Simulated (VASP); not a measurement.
# How a change of volume changes GaSb (F-43m)

Strain engineering needs slopes: what does a change of volume do to the lattice and the band edges of GaSb?

Main program and level: VASP 6.6.1; PBEsol; plane waves and PAW (Ga_d, Sb), in the first sound run; inputs show where later runs differ.

**1. Starting point**

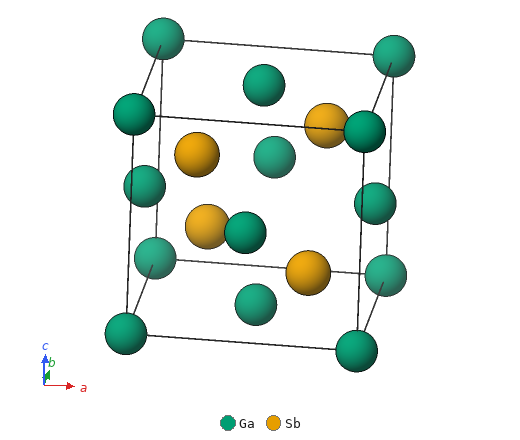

Start, viewed slightly off an axis; gallium teal, antimony orange. This picture shows the conventional cell, with its axes. Some periodic images of atoms are drawn too.

**2. Relax the crystal, PBEsol**

The series starts from the cell that this level prefers, so that zero strain is near zero stress.

Level: PBEsol; plane waves and PAW (Ga_d, Sb).

Input file INCAR:

```
SYSTEM = GaSb
PREC = Accurate
ENCUT = 450
EDIFF = 1E-07
NELM = 120
ISMEAR = 0
SIGMA = 0.02
LREAL = .FALSE.
ALGO = Normal
GGA = PS
NBANDS = 15
LASPH = .TRUE.
LORBIT = 11
LWAVE = .FALSE.
LCHARG = .FALSE.
KPAR = 16
IBRION = 2
NSW = 40
ISIF = 3
EDIFFG = -0.005
POTIM = 0.4
```

Input file POSCAR:

```
GaSb
1.0
    0.0000000000      3.0480000000      3.0480000000
    3.0480000000      0.0000000000      3.0480000000
    3.0480000000      3.0480000000      0.0000000000
Ga Sb
1 1
Direct
    0.0000000000      0.0000000000      0.0000000000
    0.2500000000      0.2500000000      0.2500000000
```

Input file KPOINTS:

```
Automatic mesh
0
Gamma
9 9 9
0 0 0
```

Potentials, in the order of the species: Ga_d and Sb (PBE family, release 64).

On the command line:

```bash
$ mpirun -np 16 vasp_std
```

Output:

```text
[banner, memory and clock lines left out]
running   16 mpi-ranks, on    1 nodes
[...]
|                                                                             |
|           W    W    AA    RRRRR   N    N  II  N    N   GGGG   !!!           |
|           W    W   A  A   R    R  NN   N  II  NN   N  G    G  !!!           |
|           W    W  A    A  R    R  N N  N  II  N N  N  G       !!!           |
|           W WW W  AAAAAA  RRRRR   N  N N  II  N  N N  G  GGG   !            |
|           WW  WW  A    A  R   R   N   NN  II  N   NN  G    G                |
|           W    W  A    A  R    R  N    N  II  N    N   GGGG   !!!           |
|                                                                             |
|     For optimal performance we recommend to set                             |
|       NCORE = 2 up to number-of-cores-per-socket                            |
|     NCORE specifies how many cores store one orbital (NPAR=cpu/NCORE).      |
|     This setting can greatly improve the performance of VASP for DFT.       |
[...]
DAV:  13    -0.815028012922E+01    0.19922E-07   -0.42437E-08   910   0.145E-03
   1 F= -.81502801E+01 E0= -.81502785E+01  d E =-.815028E+01
[...]
N       E                     dE             d eps       ncg     rms          rms(c)
DAV:   1    -0.816106315618E+01   -0.10783E-01   -0.13185E-01  1316   0.603E+00    0.575E-01
DAV:   2    -0.815304126665E+01    0.80219E-02   -0.14385E-02  1295   0.220E+00    0.264E-01
DAV:   3    -0.815105582180E+01    0.19854E-02   -0.21951E-03  1330   0.753E-01    0.596E-02
DAV:   4    -0.815084330785E+01    0.21251E-03   -0.23662E-04  1220   0.204E-01    0.201E-02
DAV:   5    -0.815082408184E+01    0.19226E-04   -0.14867E-05  1317   0.457E-02    0.562E-03
DAV:   6    -0.815082352619E+01    0.55566E-06   -0.22602E-06  1323   0.248E-02    0.246E-03
DAV:   7    -0.815082362907E+01   -0.10288E-06   -0.24118E-07  1134   0.556E-03    0.107E-03
DAV:   8    -0.815082367716E+01   -0.48085E-07   -0.26029E-08   721   0.125E-03
   2 F= -.81508237E+01 E0= -.81508002E+01  d E =-.543548E-03
 trial-energy change:   -0.000544  1 .order   -0.000568   -0.001140    0.000003
 step:   0.9969(harm=  0.9973)  dis= 0.00000  next Energy=    -8.150824 (dE=-0.544E-03)
 reached required accuracy - stopping structural energy minimisation
```

Wall time 6.8 s (16 MPI ranks of Intel Xeon 6975P-C (Granite Rapids), shared host); peak memory 3.1 GiB; 73 s of CPU time.

The logs omit lines about the potential files and the build; timing stands in the text.

Parts of OUTCAR (step 2):

```text
  Total       -0.0003826     -0.0003826     -0.0003826     -0.0000000     -0.0000000     -0.0000000
  in kB       -0.0107370     -0.0107370     -0.0107370     -0.0000000     -0.0000000     -0.0000000
  external PRESSURE =      -0.0107370 kB  Pullay stress =       0.0000000 kB

 POSITION                                       TOTAL-FORCE (eV/Angst)
 -----------------------------------------------------------------------------------
      3.05625      0.00000      3.05625        -0.000000     -0.000000      0.000000
      1.52813      1.52813      1.52813         0.000000      0.000000     -0.000000
 -----------------------------------------------------------------------------------
    total drift:                                0.000000      0.000000      0.000000

  FREE ENERGIE OF THE ION-ELECTRON SYSTEM (eV)
  ---------------------------------------------------
  free  energy   TOTEN  =        -8.1508236772 eV

  energy  without entropy=       -8.1507766538  energy(sigma->0) =       -8.15080017

 reached required accuracy - stopping structural energy minimisation

[... 3 further parts left out ...]
[key lines of the parts left out:]
E-fermi :   4.7709
```

Read from the output:

- energy(sigma→0) of the program: -8.1508 eV
- stress, compression positive: xx, yy, zz 0.00, 0.00, 0.00 GPa
- volume: 57.095 Å³
- ionic steps: 2

**3. Relax at fixed volume, PBEsol**

One member in full: the volume is scaled by 0.985, and the cell is held.

Level: PBEsol; plane waves and PAW (Ga_d, Sb).

Edit INCAR of step 2 so:

```diff
@@ -15,7 +15,8 @@
 LCHARG = .FALSE.
-KPAR = 16
+KPAR = 4
 IBRION = 2
 NSW = 40
-ISIF = 3
-EDIFFG = -0.005
+ISIF = 2
+EDIFFG = -0.004
 POTIM = 0.4
+MAXMIX = 40
```

Input file POSCAR:

```
GaSb
1.0
    0.0000000000      3.0408942775      3.0408942775
    3.0408942775      0.0000000000      3.0408942775
    3.0408942775      3.0408942775      0.0000000000
Ga Sb
1 1
Direct
    0.0000000000      0.0000000000      0.0000000000
    0.2500000000      0.2500000000      0.2500000000
```

KPOINTS is that of step 2.

On the command line:

```bash
$ mpirun -np 4 vasp_std
```

Output:

```text
[banner, memory and clock lines left out]
running    4 mpi-ranks, on    1 nodes
[...]
[... a notice as in an earlier step ...]

 LDA part: xc-table for (Slater+PW92), standard interpolation
 POSCAR, INCAR and KPOINTS ok, starting setup
[...]
entering main loop
       N       E                     dE             d eps       ncg     rms          rms(c)
DAV:   1     0.766320998423E+02    0.76632E+02   -0.81713E+03  1058   0.133E+03
DAV:   2    -0.252893308931E+01   -0.79161E+02   -0.76550E+02  1197   0.283E+02
DAV:   3    -0.815746856118E+01   -0.56285E+01   -0.56140E+01  1239   0.647E+01
DAV:   4    -0.825057135523E+01   -0.93103E-01   -0.93088E-01  1333   0.935E+00
[...]
DAV:  10    -0.814864543045E+01    0.77168E-05   -0.20448E-05  1426   0.408E-02    0.109E-02
DAV:  11    -0.814865489347E+01   -0.94630E-05   -0.12372E-05  1155   0.256E-02    0.465E-03
DAV:  12    -0.814865498981E+01   -0.96343E-07   -0.46147E-07  1386   0.694E-03
   1 F= -.81486550E+01 E0= -.81486550E+01  d E =-.814865E+01
[...]
reached required accuracy - stopping structural energy minimisation
```

Wall time 4.2 s (4 MPI ranks); peak memory 0.69 GiB.

From OUTCAR (step 3):

```text
  Total        0.2732901      0.2732901      0.2732901     -0.0000000      0.0000000     -0.0000000
  in kB        7.7857525      7.7857525      7.7857525     -0.0000000      0.0000000     -0.0000000
  external PRESSURE =       7.7857525 kB  Pullay stress =       0.0000000 kB

 POSITION                                       TOTAL-FORCE (eV/Angst)
 -----------------------------------------------------------------------------------
      0.00000      0.00000      0.00000         0.000000      0.000000      0.000000
      1.52045      1.52045      1.52045        -0.000000     -0.000000     -0.000000
 -----------------------------------------------------------------------------------
    total drift:                                0.000000      0.000000      0.000000

  FREE ENERGIE OF THE ION-ELECTRON SYSTEM (eV)
  ---------------------------------------------------
  free  energy   TOTEN  =        -8.1486549898 eV

  energy  without entropy=       -8.1486549800  energy(sigma->0) =       -8.14865498

[... 2 parts as in an earlier step ...]

[... 2 further parts left out ...]
[key lines of the parts left out:]
E-fermi :   4.9750
```

This run gave:

```
energy(sigma→0) of the program : -8.1487 eV
stress, compression positive   : xx, yy, zz 0.78, 0.78, 0.78 GPa
ionic steps                    : 1
```

**4. Band edges, TB-mBJ with spin-orbit coupling**

Short lines in KPOINTS_OPT sample the zone centre along and across the axis, for masses, and the other valleys.

Level: TB-mBJ, spin-orbit coupling; plane waves and PAW (Ga_d, Sb).

Input file INCAR:

```
SYSTEM = GaSb
PREC = Accurate
ENCUT = 450
EDIFF = 1E-06
NELM = 150
ISMEAR = 0
SIGMA = 0.02
LREAL = .FALSE.
ALGO = Normal
METAGGA = MBJ
LASPH = .TRUE.
LNONCOLLINEAR = .TRUE.
MAGMOM = 0 0 0 0 0 0
NBANDS = 28
GGA_COMPAT = .FALSE.
LSORBIT = .TRUE.
LWAVE = .FALSE.
LCHARG = .FALSE.
KPAR = 4
```

POSCAR is that of step 3.

Input file KPOINTS:

```
Automatic mesh
0
Gamma
7 7 7
0 0 0
```

Input file KPOINTS_OPT:

```
Line mode
6
Line-mode
Reciprocal
  0.00000000   0.00000000   0.00000000
  0.02419867   0.02419867   0.00000000

  0.00000000   0.00000000   0.00000000
 -0.00000000  -0.02419867  -0.02419867

  0.31000000   0.31000000   0.00000000
  0.50000000   0.50000000   0.00000000

  0.00000000   0.31000000   0.31000000
  0.00000000   0.50000000   0.50000000

  0.45000000   0.45000000   0.45000000
  0.50000000   0.50000000   0.50000000

  0.45000000   0.00000000   0.00000000
  0.50000000   0.00000000   0.00000000

  0.42500000   0.42500000   0.00000000
  0.42500000   0.44919867   0.02419867

  0.50000000   0.50000000   0.50000000
  0.48288896   0.51711104   0.50000000
```

On the command line:

```bash
$ mpirun -np 4 vasp_ncl
```

Output:

```text
[banner, memory and clock lines left out]
running    4 mpi-ranks, on    1 nodes
[...]
[... a notice as in an earlier step ...]

 LDA part: xc-table for (None), standard interpolation
 POSCAR, INCAR and KPOINTS ok, starting setup
[...]
entering main loop
       N       E                     dE             d eps       ncg     rms          rms(c)
DAV:   1     0.527539289522E+03    0.52754E+03   -0.74948E+03  1744   0.148E+03
DAV:   2     0.423731095634E+03   -0.10381E+03   -0.99977E+02  1828   0.370E+02
DAV:   3     0.411531285777E+03   -0.12200E+02   -0.11921E+02  1984   0.104E+02
DAV:   4     0.411169389710E+03   -0.36190E+00   -0.36097E+00  1988   0.193E+01
[...]
DAV:  28     0.412637177052E+03    0.44914E-05   -0.73107E-11   864   0.104E-04    0.289E-06
DAV:  29     0.412637178213E+03    0.11606E-05   -0.31593E-11   848   0.590E-05    0.263E-06
DAV:  30     0.412637178549E+03    0.33663E-06   -0.14333E-11   864   0.404E-05
   1 F= 0.41263718E+03 E0= 0.41263718E+03  d E =-.112017E-14  mag=    -0.0000     0.0000    -0.0000
 Start KPOINTS_OPT (optional k-point list driver)
k-point batch [1-30\48]
       N       E                     dE             ncg
DAV:   1     0.702341851590E+03   -0.73771E+04     1740
DAV:   2    -0.245199321807E+04   -0.31543E+04     1844
DAV:   3    -0.285776475389E+04   -0.40577E+03     2064
DAV:   4    -0.287211979383E+04   -0.14355E+02     1976
DAV:   5    -0.287250481064E+04   -0.38502E+00     2112
DAV:   6    -0.287252158285E+04   -0.16772E-01     2352
DAV:   7    -0.287252174973E+04   -0.16688E-03     2152
DAV:   8    -0.287252175257E+04   -0.28466E-05     1596
DAV:   9    -0.287252175280E+04   -0.22124E-06     1292
k-point batch [31-48\48]
       N       E                     dE             ncg
DAV:   1     0.581887519907E+04   -0.79212E+04     1052
DAV:   2     0.394699153409E+04   -0.18719E+04     1128
DAV:   3     0.372878241000E+04   -0.21821E+03     1188
DAV:   4     0.372258814098E+04   -0.61943E+01     1176
DAV:   5     0.372242491618E+04   -0.16322E+00     1252
DAV:   6     0.372241526420E+04   -0.96520E-02     1492
DAV:   7     0.372241522407E+04   -0.40129E-04     1292
DAV:   8     0.372241522335E+04   -0.71827E-06      928
```

The job ended after 70 s (4 MPI ranks; peak memory 1.4 GiB; 4.6 min of CPU time).

Parts of OUTCAR (step 4):

```text
  LATTYP: Found a face centered cubic cell.
 ALAT       =     6.0817885550

 Subroutine GETGRP returns: Found 24 space group operations
 (whereof 24 operations were pure point group operations)

The static configuration has the point symmetry T_d .

 Found     30 irreducible k-points:

   k-points           NKPTS =     30   k-points in BZ     NKDIM =     30   number of bands    NBANDS=     28

   dimension x,y,z NGX =    30 NGY =   30 NGZ =   30
   dimension x,y,z NGXF=    60 NGYF=   60 NGZF=   60

   ENCUT  =  450.0 eV  33.07 Ry    5.75 a.u.   7.44  7.44  7.44*2*pi/ulx,y,z

   NELECT =      18.0000    total number of electrons

 E-fermi :   5.3165

 k-point     1 :       0.0000    0.0000    0.0000
  band No.  band energies     occupation
    ...
     14       4.5376      1.00000
     15       5.2169      1.00000
     16       5.2169      1.00000
     17       5.2169      1.00000
     18       5.2169      1.00000
     19       5.9958      0.00000
     20       5.9958      0.00000
     21       7.9642      0.00000
     22       7.9642      0.00000
     23       8.1535      0.00000
    ...

 k-point     2 :       0.1429    0.0000    0.0000
  band No.  band energies     occupation
    ...
     14       2.9400      1.00000
     15       4.4918      1.00000
     16       4.4918      1.00000
     17       4.9033      1.00000
     18       4.9037      1.00000
     19       6.6895      0.00000
     20       6.6895      0.00000
     21       8.4417      0.00000
     22       8.4417      0.00000
     23       8.5791      0.00000
    ...

  Total      -68.9478288    -68.9478288    -68.9478288      0.0000000      0.0000000      0.0000000
  in kB    -1964.2520603  -1964.2520603  -1964.2520603      0.0000000      0.0000000      0.0000000
  external PRESSURE =   -1964.2520603 kB  Pullay stress =       0.0000000 kB

 POSITION                                       TOTAL-FORCE (eV/Angst)
 -----------------------------------------------------------------------------------
      0.00000      0.00000      0.00000         0.000000      0.000000      0.000000
      1.52045      1.52045      1.52045        -0.000000     -0.000000     -0.000000
 -----------------------------------------------------------------------------------
    total drift:                                0.000002      0.000002      0.000002

  FREE ENERGIE OF THE ION-ELECTRON SYSTEM (eV)
  ---------------------------------------------------
  free  energy   TOTEN  =       412.6371785494 eV

  energy  without entropy=      412.6371785494  energy(sigma->0) =      412.63717855

 Spin-Orbit-Coupling matrix elements
 Ion:    1  E_soc:     -0.0117982
 Ion:    2  E_soc:     -0.1180325

[... 1 part as in an earlier step ...]

[... 7 further parts left out ...]
```

**5. Band edges, r2SCAN**

Short lines in KPOINTS_OPT sample the zone centre along and across the axis, for masses, and the other valleys.

Level: r2SCAN; plane waves and PAW (Ga_d, Sb).

Input file INCAR:

```
SYSTEM = GaSb
PREC = Accurate
ENCUT = 450
EDIFF = 1E-06
NELM = 100
ISMEAR = 0
SIGMA = 0.02
LREAL = .FALSE.
ALGO = Normal
METAGGA = R2SCAN
LASPH = .TRUE.
NBANDS = 14
LWAVE = .FALSE.
LCHARG = .FALSE.
KPAR = 4
```

POSCAR is that of step 4.

KPOINTS is that of step 4.

KPOINTS_OPT is that of step 4.

On the command line:

```bash
$ mpirun -np 4 vasp_std
```

Output:

```text
[... set-up lines as in an earlier step ...]
 entering main loop
       N       E                     dE             d eps       ncg     rms          rms(c)
DAV:   1     0.457139392407E+02    0.45714E+02   -0.82447E+03   560   0.148E+03
DAV:   2    -0.336336535269E+02   -0.79348E+02   -0.77124E+02   626   0.307E+02
DAV:   3    -0.393153817464E+02   -0.56817E+01   -0.56660E+01   668   0.704E+01
DAV:   4    -0.394060357735E+02   -0.90654E-01   -0.90640E-01   688   0.100E+01
[...]
DAV:  12    -0.375870656721E+02   -0.46202E-06   -0.18988E-05   668   0.733E-02    0.628E-03
DAV:  13    -0.375870618366E+02    0.38355E-05   -0.72383E-06   656   0.540E-02    0.995E-04
DAV:  14    -0.375870619729E+02   -0.13630E-06   -0.43784E-07   334   0.837E-03
   1 F= -.37587062E+02 E0= -.37587062E+02  d E =-.336953E-18
 Start KPOINTS_OPT (optional k-point list driver)
k-point batch [1-20\48]
       N       E                     dE             ncg
DAV:   1    -0.267852270017E+03   -0.42935E+04      560
DAV:   2    -0.185136217575E+04   -0.15835E+04      590
DAV:   3    -0.197602629835E+04   -0.12466E+03      716
DAV:   4    -0.197865815037E+04   -0.26319E+01      646
DAV:   5    -0.197872022267E+04   -0.62072E-01      684
DAV:   6    -0.197872319677E+04   -0.29741E-02      722
DAV:   7    -0.197872323190E+04   -0.35129E-04      660
DAV:   8    -0.197872323270E+04   -0.79672E-06      414
[...]
k-point batch [41-48\48]
       N       E                     dE             ncg
DAV:   1     0.593772094809E+04   -0.40000E+04      224
DAV:   2     0.528179790184E+04   -0.65592E+03      254
DAV:   3     0.523849460417E+04   -0.43303E+02      260
DAV:   4     0.523776136343E+04   -0.73324E+00      296
DAV:   5     0.523774332378E+04   -0.18040E-01      306
DAV:   6     0.523774256907E+04   -0.75471E-03      314
DAV:   7     0.523774256667E+04   -0.23987E-05      292
DAV:   8     0.523774256660E+04   -0.71797E-07      232
```

Run time: 17 s. Hardware: 4 MPI ranks; peak memory 0.68 GiB; 66 s of CPU time.

Parts of OUTCAR (step 5):

```text
  Total        0.5031455      0.5031455      0.5031455     -0.0000000      0.0000000     -0.0000000
  in kB       14.3340917     14.3340917     14.3340917     -0.0000000      0.0000000     -0.0000000
  external PRESSURE =      14.3340917 kB  Pullay stress =       0.0000000 kB

 POSITION                                       TOTAL-FORCE (eV/Angst)
 -----------------------------------------------------------------------------------
      0.00000      0.00000      0.00000        -0.000000     -0.000000     -0.000000
      1.52045      1.52045      1.52045         0.000000      0.000000      0.000000
 -----------------------------------------------------------------------------------
    total drift:                               -0.000011     -0.000011     -0.000011

  FREE ENERGIE OF THE ION-ELECTRON SYSTEM (eV)
  ---------------------------------------------------
  free  energy   TOTEN  =       -37.5870619729 eV

  energy  without entropy=      -37.5870619729  energy(sigma->0) =      -37.58706197

[... 1 part as in an earlier step ...]

[... 2 further parts left out ...]
[key lines of the parts left out:]
E-fermi :   4.9894
```

Read from the output:

- energy(sigma→0) of the program: -37.5871 eV
- stress, compression positive: xx, yy, zz 1.43, 1.43, 1.43 GPa

The run ends at a pressure of 1.43 GPa.

(Part 1 of 2 ends here.)

[Lines on the potential files, build, host, timing and source positions are cut from VASP's logs without a mark.]

[Logs are printed without paths, hosts, clocks, repeated set-up lines and the standing remarks that a program may print on its own settings, such as how far it seeks lower states.]

[Hosts, paths, dates, database ids (printed as entryN), source tags and the programs' standing remarks are cut or masked in the printed files.]

[In band tables of VASP the shares of atoms and orbitals are scaled to a sum of 1 inside the atoms' spheres.]
